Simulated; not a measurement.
# How the atoms sit in GeSe

GeSe, monoclinic, space group C2/m (No. 12), a = 20.070 Å, b = 3.824 Å, c = 6.934 Å and β = 90.0°. The picture shows the structure after relaxing cell and atoms with PBEsol.

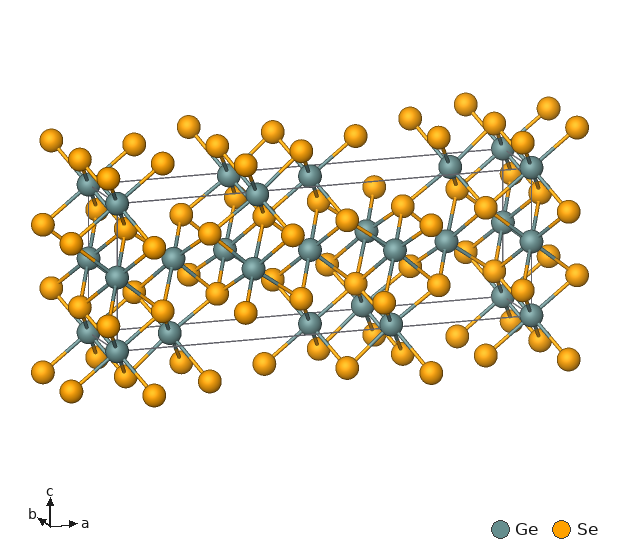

The frame is the conventional cell. Atoms beyond the cell are drawn where they complete the neighbours of those inside.

## Read from the plot

1. By how many Se atoms is Ge surrounded, and in which shape?
2. And seen from Se: to which atoms is it bound?
3. Which formula do these two numbers give?

## Answers

1. Six Se, at the corners of an octahedron, 2.67–2.99 Å away.
2. To six Ge.
3. Each Ge has 6 bonds to Se and each Se has 6 to Ge, so there is 6/6 = 1 Se for each Ge: GeSe.

This arrangement was built for the calculation; it isn't taken from a measured crystal.

The run (cell relaxation, PBEsol, GeSe, 12 atoms, k-mesh 10×6×10, cutoff 420 eV) took 9.9 min on 4 threads of Arm Neoverse V1, shared host.
